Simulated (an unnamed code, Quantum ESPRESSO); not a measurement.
# Charging 1T-TiSSe, 1 layer, part 2 of 5

How does the Fermi level of 1T-TiSSe, 1 layer move as charge is added against a counter-electrode?

Quantum ESPRESSO 7.5; plane-wave DFT, PBE, GBRV ultrasoft pseudopotentials; geometry by the unnamed code with PAW datasets.

So far: Set-up; Geometry from the unnamed code.

## Step 3: Ground state: charge -0.0314 e

ESM with bc3 puts vacuum below and a metal electrode at the cell's upper end, z = c/2, which holds the counter charge and sets the zero of potential. tot_charge counts missing electrons, so a negative value adds electrons. The energies and forces that the log prints for charged cells are not used here.

Level of this step: plane-wave DFT, PBE, GBRV ultrasoft pseudopotentials (Quantum ESPRESSO 7.5).

Input file q0.in:

```
&control
  prefix = 'q0'
  outdir = './out'
  pseudo_dir = './pseudo'
  calculation = 'scf'
  tprnfor = .true.
/
&system
  ibrav = 0
  nat = 3
  ntyp = 3
  ecutwfc = 40
  ecutrho = 200
  occupations = 'smearing'
  smearing = 'fd'
  degauss = 0.004
  assume_isolated = 'esm'
  esm_bc = 'bc3'
  tot_charge = -0.0314
/
&electrons
  conv_thr = 1e-08
  mixing_beta = 0.4
  electron_maxstep = 120
  mixing_mode = 'local-TF'
/
ATOMIC_SPECIES
  Se  78.9710  se_pbe_v1.uspp.F.UPF
  Ti  47.8670  ti_pbe_v1.4.uspp.F.UPF
  S   32.0600  s_pbe_v1.4.uspp.F.UPF
CELL_PARAMETERS angstrom
  3.47712380629144 0.00000000000000 0.00000000000000
  -1.73856190314572 3.01127754835202 -0.00000000000000
  0.00000000000000 0.00000000000000 19.25481145020000
ATOMIC_POSITIONS crystal
  Se  0.666666666667 0.333333333333 -0.024958118639
  Ti  0.000000000000 0.000000000000 0.059412200463
  S   0.333333333333 0.666666666667 0.128828260664
K_POINTS automatic
  30 30 1 0 0 0
```

On the command line:

```console
$ OMP_NUM_THREADS=1 mpirun -n 4 pw.x -nk 4 -in q0.in > q0.out
```

The log of the run:

```text
Program PWSCF v.7.5 starts
[citation notice left out]

     Parallel version (MPI & OpenMP), running on       4 processor cores
     Number of MPI processes:                 4
     Threads/MPI process:                     1

     MPI processes distributed on     1 nodes
[...]
Current dimensions of program PWSCF are:
     Max number of different atomic species (ntypx) = 10
     Max number of k-points (npk) =  40000
     Max angular momentum in pseudopotentials (lmaxx) =  4
     Message from routine setup:
     using ibrav=0 with symmetry is DISCOURAGED, use correct ibrav instead

     K-points division:     npool     =       4
     Subspace diagonalization in iterative solution of the eigenvalue problem:
     a serial algorithm will be used

     G-vector sticks info
     --------------------
     sticks:   dense  smooth     PW     G-vecs:    dense   smooth      PW
     Sum         595     475    151                64969    46473    7791

     Using Slab Decomposition

     bravais-lattice index     =            0
     lattice parameter (alat)  =       6.5708  a.u.
     unit-cell volume          =    1360.5259 (a.u.)^3
     number of atoms/cell      =            3
     number of atomic types    =            3
     number of electrons       =        24.03
     number of Kohn-Sham states=           16
     kinetic-energy cutoff     =      40.0000  Ry
     charge density cutoff     =     200.0000  Ry
     scf convergence threshold =      1.0E-08
     mixing beta               =       0.4000
     number of iterations used =            8  local-TF  mixing
     Exchange-correlation=  SLA  PW   PBX  PBC
                           (   1   4   3   4   0   0   0)

     Effective Screening Medium Method
     =================================
     Boundary Conditions: Vacuum-Slab-Metal
     total charge in unit cell        =  -0.0314
     grid points for fit at edges     =        4

     celldm(1)=   6.570812  celldm(2)=   0.000000  celldm(3)=   0.000000
     celldm(4)=   0.000000  celldm(5)=   0.000000  celldm(6)=   0.000000

     crystal axes: (cart. coord. in units of alat)
               a(1) = (   1.000000   0.000000   0.000000 )
               a(2) = (  -0.500000   0.866025  -0.000000 )
               a(3) = (   0.000000   0.000000   5.537569 )

     reciprocal axes: (cart. coord. in units 2 pi/alat)
               b(1) = (  1.000000  0.577350 -0.000000 )
               b(2) = (  0.000000  1.154701  0.000000 )
               b(3) = ( -0.000000  0.000000  0.180585 )

     PseudoPot. # 1 for Se read from file:
     ./pseudo/se_pbe_v1.uspp.F.UPF
     Pseudo is Ultrasoft + core correction, Zval =  6.0
     Generated by new atomic code, or converted to UPF format
     Using radial grid of  877 points,  6 beta functions with:
                l(1) =   0
                l(2) =   0
                l(3) =   1
                l(4) =   1
                l(5) =   2
                l(6) =   2
     Q(r) pseudized with  8 coefficients,  rinner =    1.300   1.300   1.300
                                                       1.300   1.300

     PseudoPot. # 2 for Ti read from file:
     ./pseudo/ti_pbe_v1.4.uspp.F.UPF
     Pseudo is Ultrasoft + core correction, Zval = 12.0
     Generated by new atomic code, or converted to UPF format
     Using radial grid of  851 points,  6 beta functions with:
                l(1) =   0
                l(2) =   0
                l(3) =   1
                l(4) =   1
                l(5) =   2
                l(6) =   2
     Q(r) pseudized with  6 coefficients,  rinner =    1.000   1.000   1.000
                                                       1.000   1.000

     PseudoPot. # 3 for S  read from file:
     ./pseudo/s_pbe_v1.4.uspp.F.UPF
     Pseudo is Ultrasoft + core correction, Zval =  6.0
     Generated by new atomic code, or converted to UPF format
     Using radial grid of  907 points,  6 beta functions with:
                l(1) =   0
                l(2) =   0
                l(3) =   1
                l(4) =   1
                l(5) =   2
                l(6) =   2
     Q(r) pseudized with  8 coefficients,  rinner =    1.300   1.300   1.300
                                                       1.300   1.300

     atomic species   valence    mass     pseudopotential
     Se                6.00    78.97100     Se( 1.00)
     Ti               12.00    47.86700     Ti( 1.00)
     S                 6.00    32.06000     S ( 1.00)

      6 Sym. Ops. (no inversion) found

   Cartesian axes

     site n.     atom                  positions (alat units)
         1        Se     tau(   1) = (   0.5000000   0.2886751  -0.1382073  )
         2        Ti     tau(   2) = (   0.0000000   0.0000000   0.3289991  )
         3        S      tau(   3) = (  -0.0000000   0.5773503   0.7133953  )

     number of k points=    91  Fermi-Dirac smearing, width (Ry)=  0.0040
                       cart. coord. in units 2pi/alat
        k(    1) = (   0.0000000   0.0000000   0.0000000), wk =   0.0022222
        k(    2) = (   0.0000000   0.0384900   0.0000000), wk =   0.0133333
        k(    3) = (   0.0000000   0.0769800   0.0000000), wk =   0.0133333
        k(    4) = (   0.0000000   0.1154701   0.0000000), wk =   0.0133333
        k(    5) = (   0.0000000   0.1539601   0.0000000), wk =   0.0133333
        k(    6) = (   0.0000000   0.1924501   0.0000000), wk =   0.0133333
        k(    7) = (   0.0000000   0.2309401   0.0000000), wk =   0.0133333
        k(    8) = (   0.0000000   0.2694301   0.0000000), wk =   0.0133333
        k(    9) = (   0.0000000   0.3079201   0.0000000), wk =   0.0133333
        k(   10) = (   0.0000000   0.3464102   0.0000000), wk =   0.0133333
[...]
k(   91) = (   0.3333333   0.5773503   0.0000000), wk =   0.0044444

     Dense  grid:    64969 G-vectors     FFT dimensions: (  30,  30, 180)

     Smooth grid:    46473 G-vectors     FFT dimensions: (  27,  27, 150)

     Initial potential from superposition of free atoms

     starting charge      22.9998, renormalised to      24.0314

     negative rho (up, down):  4.286E-03 0.000E+00
     Starting wfcs are   18 randomized atomic wfcs

     Self-consistent Calculation

     iteration #  1     ecut=    40.00 Ry     beta= 0.40
     Davidson diagonalization with overlap
     ethr =  1.00E-02,  avg # of iterations =  2.0

[...]
estimated scf accuracy    <       0.01547021 Ry

     iteration #  5     ecut=    40.00 Ry     beta= 0.40
[...]
negative rho (up, down):  1.661E-03 0.000E+00

[...]
total energy              =    -187.22665037 Ry
     estimated scf accuracy    <       0.00932601 Ry

     iteration #  6     ecut=    40.00 Ry     beta= 0.40
[...]
negative rho (up, down):  1.614E-03 0.000E+00

[...]
total energy              =    -187.22672826 Ry
     estimated scf accuracy    <       0.00483322 Ry

     iteration #  7     ecut=    40.00 Ry     beta= 0.40
[...]
negative rho (up, down):  1.573E-03 0.000E+00

[...]
total energy              =    -187.22784326 Ry
     estimated scf accuracy    <       0.00331726 Ry

     iteration #  8     ecut=    40.00 Ry     beta= 0.40
[...]
negative rho (up, down):  1.638E-03 0.000E+00

[...]
total energy              =    -187.22756347 Ry
     estimated scf accuracy    <       0.00153013 Ry

     iteration #  9     ecut=    40.00 Ry     beta= 0.40
[...]
negative rho (up, down):  1.628E-03 0.000E+00

[...]
total energy              =    -187.22815285 Ry
     estimated scf accuracy    <       0.00092431 Ry

     iteration # 10     ecut=    40.00 Ry     beta= 0.40
[...]
negative rho (up, down):  3.318E-03 0.000E+00

[...]
total energy              =    -187.22861842 Ry
     estimated scf accuracy    <       0.00069236 Ry

     iteration # 11     ecut=    40.00 Ry     beta= 0.40
[...]
negative rho (up, down):  4.658E-03 0.000E+00

[...]
total energy              =    -187.22879846 Ry
     estimated scf accuracy    <       0.00026198 Ry

     iteration # 12     ecut=    40.00 Ry     beta= 0.40
[...]
c_bands:  1 eigenvalues not converged
[...]
negative rho (up, down):  2.863E-03 0.000E+00

[...]
total energy              =    -187.22914003 Ry
     estimated scf accuracy    <       0.00024021 Ry

     iteration # 13     ecut=    40.00 Ry     beta= 0.40
[...]
c_bands:  1 eigenvalues not converged
[...]
negative rho (up, down):  3.794E-03 0.000E+00

[...]
total energy              =    -187.22937415 Ry
     estimated scf accuracy    <       0.00009520 Ry

     iteration # 14     ecut=    40.00 Ry     beta= 0.40
[...]
negative rho (up, down):  3.377E-03 0.000E+00

[...]
total energy              =    -187.22915645 Ry
     estimated scf accuracy    <       0.00004012 Ry

[...]
iteration # 18     ecut=    40.00 Ry     beta= 0.40
[...]
negative rho (up, down):  3.827E-03 0.000E+00

[...]
total energy              =    -187.22867508 Ry
     estimated scf accuracy    <       0.00000213 Ry

     iteration # 19     ecut=    40.00 Ry     beta= 0.40
[...]
negative rho (up, down):  3.896E-03 0.000E+00

[...]
total energy              =    -187.22873849 Ry
     estimated scf accuracy    <       0.00000075 Ry

     iteration # 20     ecut=    40.00 Ry     beta= 0.40
[...]
negative rho (up, down):  3.890E-03 0.000E+00

[...]
total energy              =    -187.22876961 Ry
     estimated scf accuracy    <       0.00000015 Ry

     iteration # 21     ecut=    40.00 Ry     beta= 0.40
[...]
c_bands:  2 eigenvalues not converged
[...]
negative rho (up, down):  3.886E-03 0.000E+00

[...]
total energy              =    -187.22876159 Ry
     estimated scf accuracy    <       0.00000010 Ry

     iteration # 22     ecut=    40.00 Ry     beta= 0.40
[...]
c_bands:  1 eigenvalues not converged
[...]
negative rho (up, down):  3.901E-03 0.000E+00

[...]
total energy              =    -187.22874134 Ry
     estimated scf accuracy    <       0.00000006 Ry

     iteration # 23     ecut=    40.00 Ry     beta= 0.40
[...]
c_bands:  1 eigenvalues not converged
[...]
negative rho (up, down):  3.908E-03 0.000E+00

[...]
total energy              =    -187.22875043 Ry
     estimated scf accuracy    <       0.00000005 Ry

     iteration # 24     ecut=    40.00 Ry     beta= 0.40
[...]
c_bands:  1 eigenvalues not converged
[...]
negative rho (up, down):  3.902E-03 0.000E+00

[...]
total energy              =    -187.22875031 Ry
     estimated scf accuracy    <       0.00000002 Ry

     iteration # 25     ecut=    40.00 Ry     beta= 0.40
[...]
c_bands:  1 eigenvalues not converged
[...]
negative rho (up, down):  3.901E-03 0.000E+00

[...]
End of self-consistent calculation

          k = 0.0000 0.0000 0.0000 (  5881 PWs)   bands (ev):

   -59.8466 -36.0653 -36.0498 -36.0498 -15.8412 -14.7857  -6.8056  -4.8900
    -4.8900  -3.7424  -1.8395  -1.8395  -1.7488  -1.7488  -1.1913   1.3479

          k = 0.0000 0.0385 0.0000 (  5891 PWs)   bands (ev):

   -59.8465 -36.0650 -36.0509 -36.0500 -15.8289 -14.7808  -6.7912  -4.9403
    -4.8867  -3.7017  -2.0732  -2.0122  -1.6307  -1.5797  -1.1453   1.2785

          k = 0.0000 0.0770 0.0000 (  5889 PWs)   bands (ev):

   -59.8462 -36.0644 -36.0543 -36.0508 -15.7923 -14.7661  -6.7482  -5.0704
    -4.8773  -3.6032  -2.4300  -2.2204  -1.5792  -1.3826  -1.0372   0.9237

          k = 0.0000 0.1155 0.0000 (  5871 PWs)   bands (ev):

   -59.8457 -36.0635 -36.0597 -36.0521 -15.7321 -14.7422  -6.6779  -5.2438
    -4.8630  -3.4939  -2.8382  -2.4218  -1.5823  -1.2013  -0.9213   0.8810

          k = 0.0000 0.1540 0.0000 (  5845 PWs)   bands (ev):

   -59.8450 -36.0676 -36.0615 -36.0538 -15.6499 -14.7099  -6.5821  -5.4345
    -4.8461  -3.4767  -3.2036  -2.6100  -1.6131  -1.0442  -0.8224   0.6741

          k = 0.0000 0.1925 0.0000 (  5829 PWs)   bands (ev):

   -59.8443 -36.0764 -36.0598 -36.0558 -15.5475 -14.6702  -6.4644  -5.6276
    -4.8293  -3.8314  -3.2494  -2.7801  -1.6628  -0.9176  -0.7468   0.5257

[...]
the Fermi energy is    -2.1185 ev

!    total energy              =    -187.22874900 Ry
     estimated scf accuracy    <          3.4E-09 Ry
     smearing contrib. (-TS)   =      -0.00066176 Ry
     internal energy E=F+TS    =    -187.22808724 Ry

     The total energy is F=E-TS. E is the sum of the following terms:
     one-electron contribution =   -5825.44639523 Ry
     hartree contribution      =    2911.99643963 Ry
     xc contribution           =     -56.18175659 Ry
     ewald contribution        =    2782.40362494 Ry

     convergence has been achieved in  25 iterations

     negative rho (up, down):  3.901E-03 0.000E+00

     Forces acting on atoms (cartesian axes, Ry/au):

     atom    1 type  1   force =     0.00000000    0.00000000    0.00066692
     atom    2 type  2   force =     0.00000000    0.00000000   -0.00375676
     atom    3 type  3   force =     0.00000000   -0.00000000    0.00332853

     Total force =     0.005063     Total SCF correction =     0.000147

[...]
=------------------------------------------------------------------------------=
   JOB DONE.
=------------------------------------------------------------------------------=
[...]
```

This step gave:

```
Fermi energy                                                   : -2.119 eV
vacuum line at the lower end of the cell, over the Fermi level : 5.385 eV
slope of the potential above                                   : -0.5424 eV/Å
vacuum line at the upper end of the cell, over the Fermi level : 2.119 eV
```

The potential energy, planar mean oscillates, so the rows of the table below give means over windows of 2 Å about each position, cut where the curve ends. Its maxima inside the range that stand out by 2 % of the span (Å: eV): 0.3: -3.98, 1.8: -6.91, 4.3: 4.84. Its minima: -0.4: -14.0, 1.2: -13.9, 2.5: -11.2.

Electrostatic potential energy of an electron; zero at the Fermi level. Table of potential energy, planar mean by z; means over each step:

```
z (Å)  potential energy, planar mean (eV)
   -8                                5.38
   -6                                5.38
   -4                                5.38
   -2                                3.65
    0                               -9.05
    2                               -9.62
    4                                3.76
    6                                4.08
    8                                3.00
```

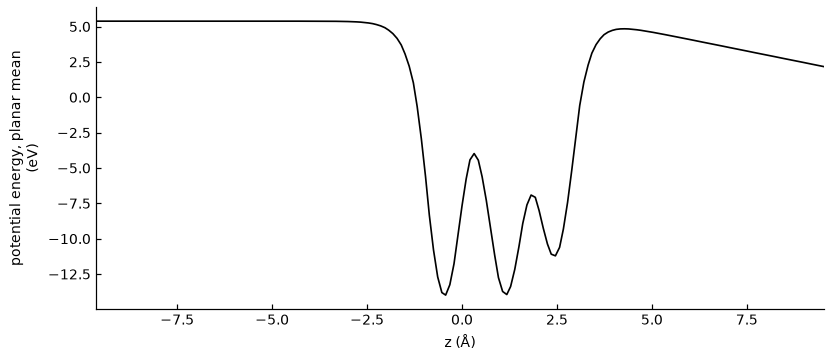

Potential energy, planar mean against z.

The run needed 25 iterations to bring the estimated error under 1e-08 Ry.

Inside the slab this potential holds the local part of the pseudopotentials, which can be repulsive at the nuclei; only its value in the vacuum has a meaning of its own.

Gauss's law asks for a slope of 180.95 q/A = -0.543 eV/Å in the gap; the run gives -0.542.

## Step 4: SCF with pw.x: charge -0.0157 e

The charge is stepped; where the run before has converged, its density is the start.

q1.in, as its differences from the input of step 3:

```diff
@@ -1,3 +1,3 @@
 &control
-  prefix = 'q0'
+  prefix = 'q1'
   outdir = './out'
@@ -18,3 +18,3 @@
   esm_bc = 'bc3'
-  tot_charge = -0.0314
+  tot_charge = -0.0157
 /
@@ -25,2 +25,3 @@
   mixing_mode = 'local-TF'
+  startingpot = 'file'
 /
```

On the command line:

```console
$ cp -r out/q0.save out/q1.save
$ OMP_NUM_THREADS=1 mpirun -n 4 pw.x -nk 4 -in q1.in > q1.out
```

The log of the run:

```text
[banner, memory and clock lines left out]
Program PWSCF v.7.5 starts
[...]
Message from routine setup:
[...]
number of electrons       =        24.02
     number of Kohn-Sham states=           16
     kinetic-energy cutoff     =      40.0000  Ry
     charge density cutoff     =     200.0000  Ry
[...]
number of k points=    91  Fermi-Dirac smearing, width (Ry)=  0.0040
[...]
Dense  grid:    64969 G-vectors     FFT dimensions: (  30,  30, 180)
[...]
The initial density is read from file :
[...]
negative rho (up, down):  3.899E-03 0.000E+00
     Starting wfcs are   18 randomized atomic wfcs
[...]
negative rho (up, down):  3.723E-03 0.000E+00
[...]
estimated scf accuracy    <       0.01409867 Ry
[...]
negative rho (up, down):  3.544E-03 0.000E+00
[...]
estimated scf accuracy    <       0.00787888 Ry
[...]
negative rho (up, down):  3.512E-03 0.000E+00
[...]
estimated scf accuracy    <       0.00090794 Ry
[...]
negative rho (up, down):  3.499E-03 0.000E+00
[...]
estimated scf accuracy    <       0.00089724 Ry
[...]
negative rho (up, down):  3.340E-03 0.000E+00
[...]
estimated scf accuracy    <       0.00112068 Ry
[...]
negative rho (up, down):  3.328E-03 0.000E+00
[...]
estimated scf accuracy    <       0.00020922 Ry
[...]
negative rho (up, down):  3.325E-03 0.000E+00
[...]
estimated scf accuracy    <       0.00014787 Ry
[...]
negative rho (up, down):  3.364E-03 0.000E+00
[...]
estimated scf accuracy    <       0.00016088 Ry
[...]
negative rho (up, down):  3.690E-03 0.000E+00
[...]
estimated scf accuracy    <       0.00019971 Ry
[...]
negative rho (up, down):  3.723E-03 0.000E+00
[...]
estimated scf accuracy    <       0.00003382 Ry
[...]
negative rho (up, down):  3.612E-03 0.000E+00
[...]
estimated scf accuracy    <       0.00004865 Ry
[...]
negative rho (up, down):  3.702E-03 0.000E+00
[...]
estimated scf accuracy    <       0.00006574 Ry
[...]
negative rho (up, down):  3.747E-03 0.000E+00
[...]
estimated scf accuracy    <       0.00004588 Ry
[...]
negative rho (up, down):  3.831E-03 0.000E+00
[...]
estimated scf accuracy    <       0.00007512 Ry
[...]
negative rho (up, down):  3.944E-03 0.000E+00
[...]
estimated scf accuracy    <       0.00010821 Ry
[...]
negative rho (up, down):  4.068E-03 0.000E+00
[...]
estimated scf accuracy    <       0.00009540 Ry
[...]
negative rho (up, down):  4.026E-03 0.000E+00
[...]
estimated scf accuracy    <       0.00000922 Ry
[...]
negative rho (up, down):  3.988E-03 0.000E+00
[...]
estimated scf accuracy    <       0.00000347 Ry
[...]
negative rho (up, down):  3.983E-03 0.000E+00
[...]
estimated scf accuracy    <       0.00000142 Ry
[...]
negative rho (up, down):  3.981E-03 0.000E+00
[...]
estimated scf accuracy    <       0.00000008 Ry
[...]
negative rho (up, down):  3.971E-03 0.000E+00
[...]
estimated scf accuracy    <       0.00000018 Ry
[...]
negative rho (up, down):  3.965E-03 0.000E+00
[...]
estimated scf accuracy    <       0.00000008 Ry
[...]
negative rho (up, down):  3.962E-03 0.000E+00
[...]
estimated scf accuracy    <       0.00000002 Ry
[...]
negative rho (up, down):  3.947E-03 0.000E+00
[...]
the Fermi energy is    -3.7914 ev
!    total energy              =    -187.22533888 Ry
     estimated scf accuracy    <          6.1E-09 Ry
     smearing contrib. (-TS)   =      -0.00059453 Ry
     internal energy E=F+TS    =    -187.22474435 Ry
[...]
one-electron contribution =   -5822.52231070 Ry
     hartree contribution      =    2909.06604800 Ry
     xc contribution           =     -56.17210659 Ry
     ewald contribution        =    2782.40362494 Ry
     convergence has been achieved in  24 iterations
     negative rho (up, down):  3.947E-03 0.000E+00
[...]
Total force =     0.002343     Total SCF correction =     0.000174
[...]
```

Numbers from this step:

| Quantity | Value |
| --- | --- |
| Fermi energy | -3.791 eV |
| vacuum line at the lower end of the cell, over the Fermi level | 5.399 eV |
| slope of the potential above | -0.2712 eV/Å |
| vacuum line at the upper end of the cell, over the Fermi level | 3.791 eV |

The electrode's potential over the Fermi level goes from 2.119 to 3.791 eV, the far face's from 5.385 to 5.399 eV.

[end of part 2 of 5]

[Logs are printed without paths, hosts, clocks, repeated set-up lines and the standing remarks that a program may print on its own settings, such as how far it seeks lower states.]

[Hosts, paths, dates, database ids (printed as entryN), source tags and the programs' standing remarks are cut or masked in the printed files.]

[Maps of the electrostatic potential energy from the unnamed code leave out the sawtooth potential of an applied field or a dipole correction, so their vacuum need not be flat; planar profiles and work functions include it.]
